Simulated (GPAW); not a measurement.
## 1T-SrClI monolayer in an electric field

Aim: the dipole that a field along the normal induces in 1T-SrClI monolayer.

Main program and level: GPAW 26.7.0; GPAW, PAW setups; layer in a repeated cell with vacuum, relaxation of atoms and in-plane cell, in the first sound run; inputs show where later runs differ.

### 1. The structure

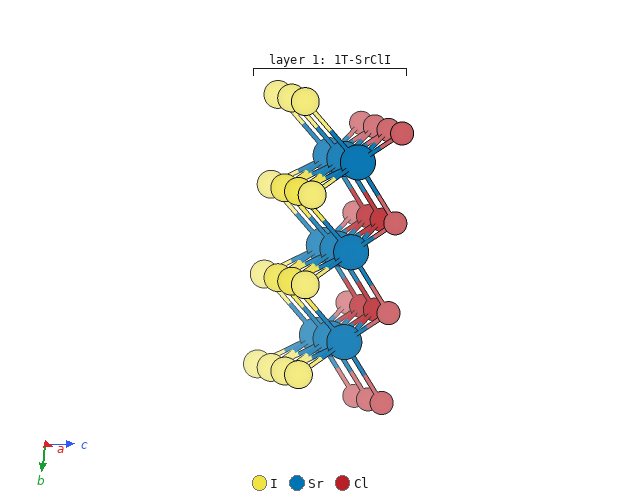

The starting structure, seen from the side, with the c axis across the page (iodine yellow, strontium blue, chlorine red). 2×2×1 cells are drawn. Some periodic images of atoms are drawn too.

The cell holds 3 atoms: 1 I, 1 Sr and 1 Cl. Cell: a = 4.265 Å, b = 4.265 Å, c = 19.657 Å, α = 90.0°, β = 90.0°, γ = 120.0°. Vacuum lies along c.

### 2. Relaxing the atoms

Forces are removed first; all later runs use this geometry.

Input file run.py:

```python
import json
import numpy as np
from ase import Atoms
from ase.filters import FrechetCellFilter
from ase.optimize import BFGS
from gpaw import GPAW, PW

slab = Atoms(
    ['I', 'Sr', 'Cl'],
    positions=[
        [2.13261, 1.23126, 8.00000],
        [0.00000, 0.00000, 10.14007],
        [-0.00000, 2.46252, 11.65748]],
    cell=[[4.26521, 0.0, 0.0], [-2.13261, 3.69378, 0.0], [0.0, 0.0, 19.6575]],
    pbc=[True, True, True])

slab.calc = GPAW(mode=PW(600), xc='PBE', kpts={'size': (9, 9, 1), 'gamma': True},
                 occupations={'name': 'fermi-dirac', 'width': 0.05}, nbands='160%',
                 convergence={'density': 1e-05}, maxiter=200,
                 symmetry={'tolerance': 1e-3}, txt='slab.txt')
result = {}
# The in-plane cell is free; stress needs a cell that repeats along all three vectors
path = []
opt = BFGS(FrechetCellFilter(slab, mask=[1, 1, 0, 0, 0, 1]), maxstep=0.2)
opt.attach(lambda: path.append((slab.get_potential_energy(), slab.positions.tolist(), slab.get_forces().tolist())))
result['relaxed'] = bool(opt.run(fmax=0.02, steps=45))
result['path'] = path
result['cell'] = slab.cell.tolist()
print('in-plane lattice', slab.cell.cellpar().round(4)[[0, 1, 5]])
energy = slab.get_potential_energy()
fermi = slab.calc.get_fermi_level()
v = slab.calc.get_electrostatic_potential().mean((0, 1)) - fermi
n = slab.calc.get_pseudo_density().mean((0, 1))
L = slab.cell[2, 2]
z = np.arange(len(v)) * L / len(v)
low, high = slab.positions[:, 2].min(), slab.positions[:, 2].max()
below, above = np.interp([low - 5.8, high + 5.8], z, v)
slopes = [np.interp(x, z, np.gradient(v, z)) for x in (low - 5.8, high + 5.8)]
eps = np.array([[slab.calc.get_eigenvalues(k, s) for k in range(len(slab.calc.get_ibz_k_points()))]
                for s in range(slab.calc.get_number_of_spins())]) - fermi
top, bottom = eps[eps < 0].max(), eps[eps > 0].min()
dipole = slab.get_dipole_moment()[2]
print(f'energy {energy:.4f} eV, Fermi level {fermi:.4f} eV, dipole {dipole:.5f} e A')
print(f'potential 5.8 A off the faces, from the Fermi level: lower {below:.4f} eV, upper {above:.4f} eV')
print(f'slope of the potential there: lower {slopes[0]:.5f}, upper {slopes[1]:.5f} eV/A')
print(f'nearest levels on the mesh: {top:.4f} and {bottom:.4f} eV')
print('magnetic moment', round(slab.get_magnetic_moment(), 3))
result.update(energy=energy, fermi=fermi, dipole=dipole, below=below, above=above, slopes=slopes, edges=[top, bottom],
              z=z.tolist(), v=v.tolist(), n=n.tolist(), positions=slab.positions.tolist(),
              forces=slab.get_forces(apply_constraint=False).tolist(), moments=slab.get_magnetic_moments().tolist())
json.dump(result, open('result.json', 'w'))
```

The run is started by

```
> OMP_NUM_THREADS=1 OPENBLAS_NUM_THREADS=1 python run.py
```

The log of the run:

```text
Step          Energy          fmax
BFGS:    0      -11.027879        0.655229
BFGS:    1      -11.041023        0.610064
BFGS:    2      -11.147658        0.439121
BFGS:    3      -11.155147        0.454502
BFGS:    4      -11.168342        0.429657
BFGS:    5      -11.186034        0.333254
BFGS:    6      -11.205367        0.195484
BFGS:    7      -11.213243        0.101776
BFGS:    8      -11.214160        0.104603
BFGS:    9      -11.214433        0.086809
BFGS:   10      -11.214759        0.050267
BFGS:   11      -11.215035        0.015070
in-plane lattice [  4.6093   4.6093 120.0001]
energy -11.2150 eV, Fermi level -1.9450 eV, dipole 0.09768 e A
potential 5.8 A off the faces, from the Fermi level: lower 4.6475 eV, upper 4.4116 eV
slope of the potential there: lower 0.04880, upper 0.04883 eV/A
nearest levels on the mesh: -2.1122 and 2.2629 eV
magnetic moment 0.0
```

The job ended after 5.7 min (1 thread of AMD EPYC 7R13 (Zen 3), shared host; peak memory 0.47 GiB).

This step gave:

* dipole along the normal: 0.09768 e·Å
* levels nearest the Fermi level on the mesh: -2.112, 2.263 eV from the Fermi level

Electrostatic potential energy of an electron (without an applied field's), less the Fermi level, planar mean against z:

```
z (Å)  electrostatic potential energy of an electron (without an applied field's), less the Fermi level, planar mean (eV)
    0                                                                                                                4.53
    1                                                                                                                4.58
    2                                                                                                                4.63
    3                                                                                                                4.68
    4                                                                                                                4.72
    5                                                                                                                4.77
    6                                                                                                                4.76
    7                                                                                                                3.66
    8                                                                                                               -9.17
    9                                                                                                               -2.00
   10                                                                                                               -9.45
   11                                                                                                               -5.28
   12                                                                                                              0.0135
   13                                                                                                                4.04
   14                                                                                                                4.25
   15                                                                                                                4.30
   16                                                                                                                4.35
   17                                                                                                                4.40
   18                                                                                                                4.45
   19                                                                                                                4.50
```

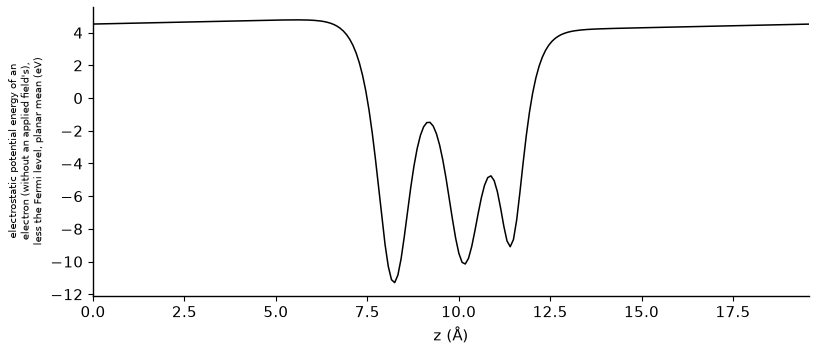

Electrostatic potential energy of an electron (without an applied field's), less the Fermi level, planar mean against z.

The pseudo valence density, planar mean oscillates, so the rows of the table below give means over windows of 1 Å about each position, cut where the curve ends. Its maxima inside the range that stand out by 2 % of the span (Å: e/Å³): 7.7: 0.213, 8.8: 0.232, 10.2: 0.441. Its minima: 8.2: 0.109, 9.3: 0.179.

Pseudo valence density, planar mean against z; means over each step:

```
z (Å)  pseudo valence density, planar mean (e/Å³)
    4                                      1.1e-5
    5                                      2.3e-4
    6                                     0.00439
    7                                      0.0711
    8                                       0.165
    9                                       0.202
   10                                       0.358
   11                                       0.310
   12                                       0.178
   13                                      0.0151
   14                                      5.9e-4
   15                                      2.5e-5
```

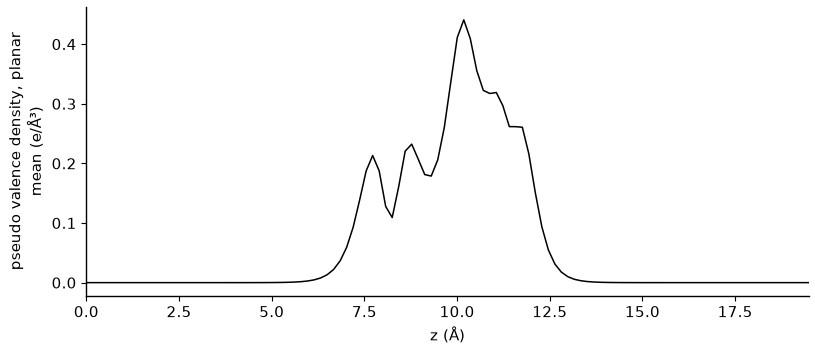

Pseudo valence density, planar mean, plotted against z.

The relaxation lowered the energy of the cell by 0.187 eV (energies extrapolated to zero smearing; the optimiser's log prints free energies). The largest force left on a free atom is 0.015 eV/Å.

### 3. Plane waves, PBE

With the geometry fixed, the planar mean of the potential gives the vacuum level on each side.

This step: GPAW, PAW setups; slab in vacuum (GPAW 26.7.0).

The cell differs from the one that the last finished run ended in (c 19.657 → 19.226 Å).

run.py: that of step 2 with these lines changed.

```diff
@@ -3,4 +3,2 @@
 from ase import Atoms
-from ase.filters import FrechetCellFilter
-from ase.optimize import BFGS
 from gpaw import GPAW, PW
@@ -10,21 +8,14 @@
     positions=[
-        [2.13261, 1.23126, 8.00000],
-        [0.00000, 0.00000, 10.14007],
-        [-0.00000, 2.46252, 11.65748]],
-    cell=[[4.26521, 0.0, 0.0], [-2.13261, 3.69378, 0.0], [0.0, 0.0, 19.6575]],
-    pbc=[True, True, True])
+        [2.30464, 1.33058, 8.00000],
+        [0.00000, 0.00000, 9.93245],
+        [0.00000, 2.66116, 11.22558]],
+    cell=[[4.60926, 0.0, 0.0], [-2.30464, 3.99174, 0.0], [0.0, 0.0, 19.2256]],
+    pbc=[True, True, False])
 
-slab.calc = GPAW(mode=PW(600), xc='PBE', kpts={'size': (9, 9, 1), 'gamma': True},
+slab.calc = GPAW(mode=PW(400), xc='PBE', kpts={'size': (9, 9, 1), 'gamma': True},
                  occupations={'name': 'fermi-dirac', 'width': 0.05}, nbands='160%',
                  convergence={'density': 1e-05}, maxiter=200,
+                 poissonsolver={'dipolelayer': 'xy'},
                  symmetry={'tolerance': 1e-3}, txt='slab.txt')
 result = {}
-# The in-plane cell is free; stress needs a cell that repeats along all three vectors
-path = []
-opt = BFGS(FrechetCellFilter(slab, mask=[1, 1, 0, 0, 0, 1]), maxstep=0.2)
-opt.attach(lambda: path.append((slab.get_potential_energy(), slab.positions.tolist(), slab.get_forces().tolist())))
-result['relaxed'] = bool(opt.run(fmax=0.02, steps=45))
-result['path'] = path
-result['cell'] = slab.cell.tolist()
-print('in-plane lattice', slab.cell.cellpar().round(4)[[0, 1, 5]])
 energy = slab.get_potential_energy()
```

The log of the run:

```text
energy -11.1667 eV, Fermi level -1.7476 eV, dipole 0.07651 e A
potential 5.8 A off the faces, from the Fermi level: lower 4.7628 eV, upper 4.0116 eV
slope of the potential there: lower -0.00001, upper 0.00003 eV/A
nearest levels on the mesh: -2.2276 and 2.1104 eV
magnetic moment 0.0
```

Elapsed: 19 s, on 1 thread; peak memory 0.25 GiB.

This step gave:

```
dipole along the normal                    : 0.07651 e·Å
levels nearest the Fermi level on the mesh : -2.228, 2.110 eV from the Fermi level
upper work function                        : 4.012 eV
lower work function                        : 4.763 eV
upper ionisation energy                    : 6.239 eV
```

The electrostatic potential energy of an electron (without an applied field's), less the Fermi level, planar mean by z:

```
z (Å)  electrostatic potential energy of an electron (without an applied field's), less the Fermi level, planar mean (eV)
    0                                                                                                                4.39
    1                                                                                                                4.76
    2                                                                                                                4.76
    3                                                                                                                4.76
    4                                                                                                                4.76
    5                                                                                                                4.76
    6                                                                                                                4.65
    7                                                                                                                2.52
    8                                                                                                               -11.4
    9                                                                                                               -1.64
   10                                                                                                               -10.1
   11                                                                                                               -7.73
   12                                                                                                                1.86
   13                                                                                                                3.92
   14                                                                                                                4.01
   15                                                                                                                4.01
   16                                                                                                                4.01
   17                                                                                                                4.01
   18                                                                                                                4.01
   19                                                                                                                4.15
```

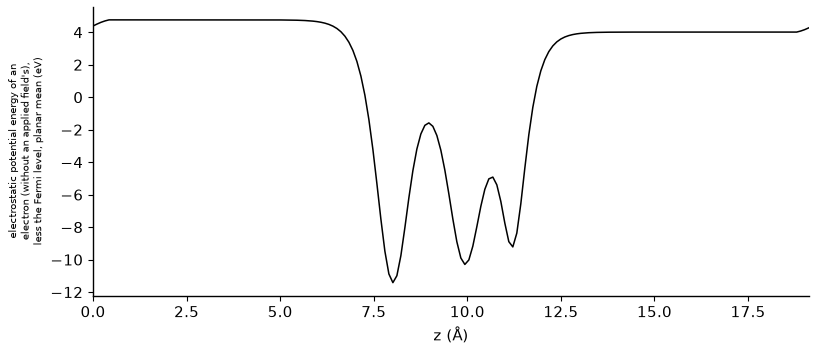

Electrostatic potential energy of an electron (without an applied field's), less the Fermi level, planar mean against z.

The pseudo valence density, planar mean oscillates, so the rows of the table below give means over windows of 2 Å about each position, cut where the curve ends. Its maxima inside the range that stand out by 2 % of the span (Å: e/Å³): 7.5: 0.212, 8.5: 0.233, 10.0: 0.434. Its minima: 7.9: 0.117, 9.0: 0.177.

The pseudo valence density, planar mean by z; means over each step:

```
z (Å)  pseudo valence density, planar mean (e/Å³)
    2                                           0
    4                                      5.0e-5
    6                                      0.0185
    8                                       0.175
   10                                       0.322
   12                                       0.136
   14                                      8.1e-4
   16                                      1.5e-6
```

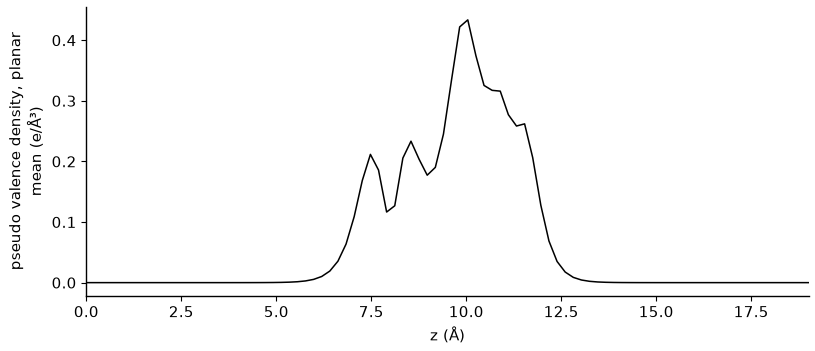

Pseudo valence density, planar mean against z.

The layer is gapped, so the Fermi level lies somewhere inside the gap, set by smearing and numerics, and these work functions are no property of the material; the band edges below the vacuum level are. The potential is flat to 2.6e-5 eV/Å where it is read, so the vacuum is wide enough.

### 4. In a field

A uniform field along the normal polarises the slab; the atoms stay fixed, so this is the electronic response alone.

run.py: that of step 3 with these lines changed.

```diff
@@ -4,2 +4,3 @@
 from gpaw import GPAW, PW
+from gpaw.external import ConstantElectricField
 
@@ -18,2 +19,3 @@
                  poissonsolver={'dipolelayer': 'xy'},
+                 external=ConstantElectricField(-0.2, [0, 0, 1]),
                  symmetry={'tolerance': 1e-3}, txt='slab.txt')
```

The log of the run:

```text
energy -11.1601 eV, Fermi level -2.1265 eV, dipole -0.01023 e A
potential 5.8 A off the faces, from the Fermi level: lower 4.7045 eV, upper 4.8051 eV
slope of the potential there: lower -0.00001, upper 0.00003 eV/A
nearest levels on the mesh: -1.7522 and 2.3925 eV
magnetic moment 0.0
```

The job ended after 52 s (1 thread; peak memory 0.36 GiB).

This step gave:

* dipole along the normal: -0.01023 e·Å
* levels nearest the Fermi level on the mesh: -1.752, 2.392 eV from the Fermi level
* potential below the slab, the applied field's own ramp left out: 4.705 eV from the Fermi level
* potential above the slab, the applied field's own ramp left out: 4.805 eV from the Fermi level

The electrostatic potential energy of an electron (without an applied field's), less the Fermi level, planar mean by z:

```
z (Å)  electrostatic potential energy of an electron (without an applied field's), less the Fermi level, planar mean (eV)
    0                                                                                                                4.75
    1                                                                                                                4.70
    2                                                                                                                4.70
    3                                                                                                                4.70
    4                                                                                                                4.70
    5                                                                                                                4.70
    6                                                                                                                4.60
    7                                                                                                                2.53
    8                                                                                                               -11.2
    9                                                                                                               -1.30
   10                                                                                                               -9.65
   11                                                                                                               -7.12
   12                                                                                                                2.60
   13                                                                                                                4.71
   14                                                                                                                4.80
   15                                                                                                                4.80
   16                                                                                                                4.81
   17                                                                                                                4.81
   18                                                                                                                4.81
   19                                                                                                                4.79
```

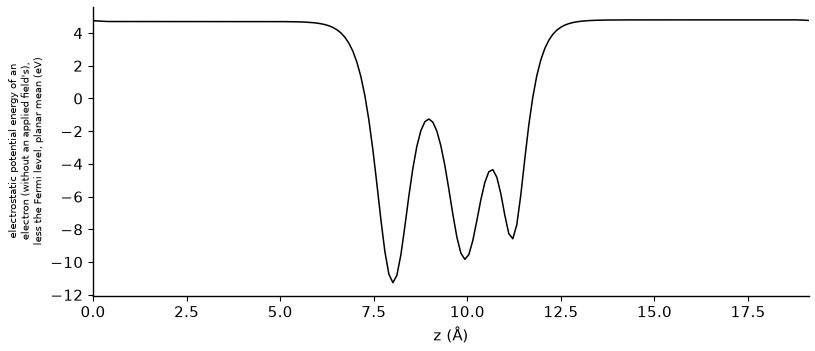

Electrostatic potential energy of an electron (without an applied field's), less the Fermi level, planar mean against z.

Force by atom:

```
atom  x (eV/Å)  y (eV/Å)  z (eV/Å)   size
  I1     0.000     0.000     0.075  0.075
 Sr2     0.000     0.000    -0.166  0.166
 Cl3     0.000     0.000     0.094  0.094
```

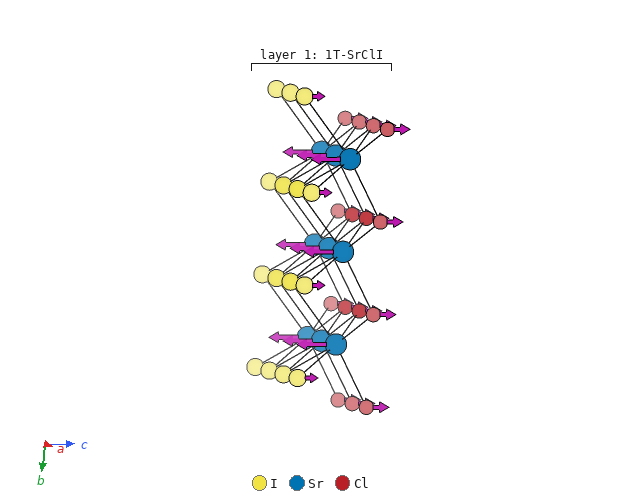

Force as arrows, the longest 0.166 eV/Å. 2×2×1 cells are drawn. Some periodic images of atoms are drawn too.

The dipole is now -0.0102 e Å, against 0.077 in the run without a field.

[end of part 1 of 2]

[Logs are printed without paths, hosts, clocks, repeated set-up lines and the standing remarks that a program may print on its own settings, such as how far it seeks lower states.]

[Hosts, paths, dates, database ids (printed as entryN), source tags and the programs' standing remarks are cut or masked in the printed files.]
